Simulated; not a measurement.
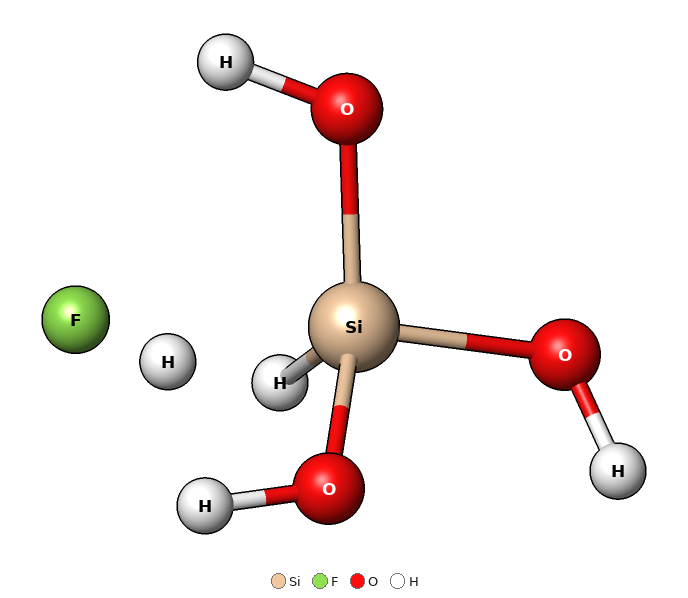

Sticks follow a distance rule. Harmonic vibrations computed with RKS PBE0-D4/def2-TZVP at a stationary point of the same level.

**How many imaginary frequencies does it have?**

A first-order saddle point: one imaginary frequency, 872i cm⁻¹.

**How many vibrational modes are there, and where do they lie?**

24 modes: 872i, 186, 233, 271, 348, 354, 397, 456, 474, 512, 566, 824, 854, 889, 910, 1035, 1055, 1156, 1161, 1801, 2269, 3904, 3910, 3926 cm⁻¹.

Cost: the PBE0-D4/def2-TZVP vibrational analysis behind this (10 atoms in its input) took 93 s of wall time on 4 threads of Arm Neoverse V2. The host was shared, and the program was a development build.
